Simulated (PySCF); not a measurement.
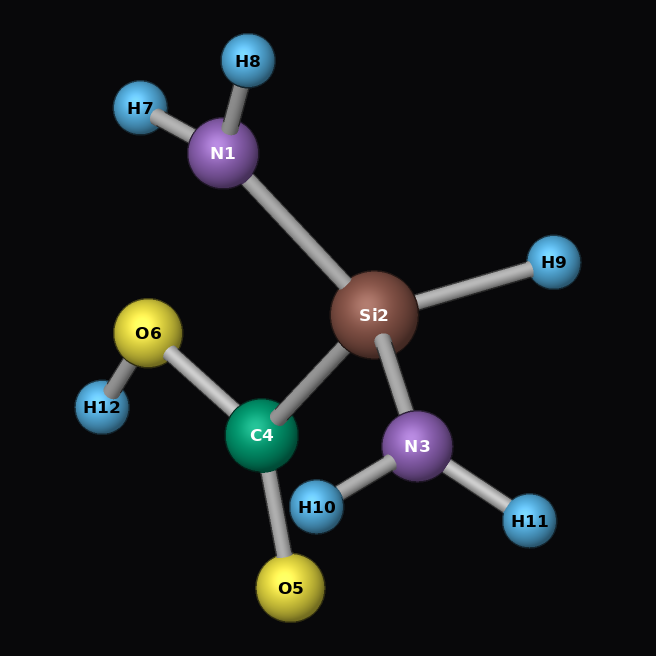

The questions are on isotropic NMR shieldings of the H atoms. The geometry was computed by an optimisation with PBE0-D3(BJ)/def2-SVP. No frequency run is at hand to confirm it as a minimum. Method: GIAO PBE0/6-311+G(2d,p) NMR shielding, non-relativistic, gas phase (PySCF 2.14.0).

### Which H atom is the most shielded (lowest chemical shift)?

H10 (31.07 ppm).

### Which H atom is the least shielded (highest chemical shift)?

H12 (25.83 ppm).

### How wide is the range of H shifts?

5.24 ppm.

List the isotropic NMR shieldings of the H atoms.

```csv
atom,σ (ppm)
H7,30.49
H8,31.00
H9,26.24
H10,31.07
H11,30.95
H12,25.83
```

Run time: the PBE0/6-311+G(2d,p) NMR shielding run behind this (12 atoms in its input) took 20 s on one thread of Arm Neoverse V2, with a peak memory of 0.95 GiB. The host was shared, so the time is rough.
